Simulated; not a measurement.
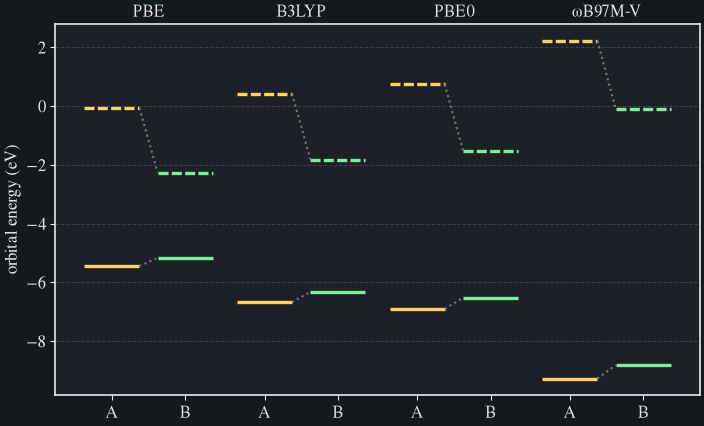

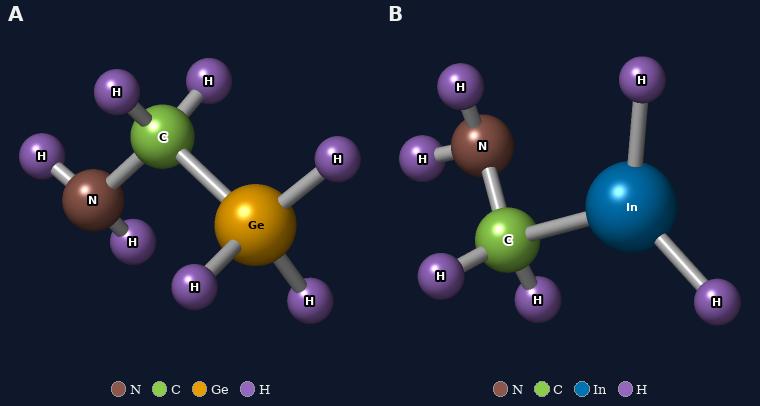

One change: A, CH₇GeN (SMILES N[CH2][GeH3]), becomes B, CH₆InN (SMILES N[CH2][InH2]). GeH₃ on C is replaced by InH₂. HOMO (solid) and LUMO (dashed) computed in def2-TZVPP at PBE0-D4/def2-TZVP geometries, both minima by their frequencies, gas phase. Empty levels above zero depend strongly on the basis.

What does the change do to HOMO and LUMO?

PBE: the HOMO rises by 0.28 eV, the LUMO falls by 2.19 eV, and the separation goes from 5.37 to 2.90 eV. B3LYP: the HOMO rises by 0.36 eV, the LUMO falls by 2.24 eV, and the separation goes from 7.09 to 4.50 eV. PBE0: the HOMO rises by 0.38 eV, the LUMO falls by 2.26 eV, and the separation goes from 7.63 to 5.00 eV. ωB97M-V: the HOMO rises by 0.46 eV, the LUMO falls by 2.31 eV, and the separation goes from 11.49 to 8.72 eV.

Do the functionals agree on the effect?

They agree on the direction for both levels; the HOMO shift lies between 0.28 and 0.46 eV and the LUMO shift between −2.31 and −2.19 eV, while the separations themselves differ by up to 6.1 eV between functionals.

Known limits of this run: core potentials past krypton; spin-orbit coupling is left out, and with In it can shift these values.
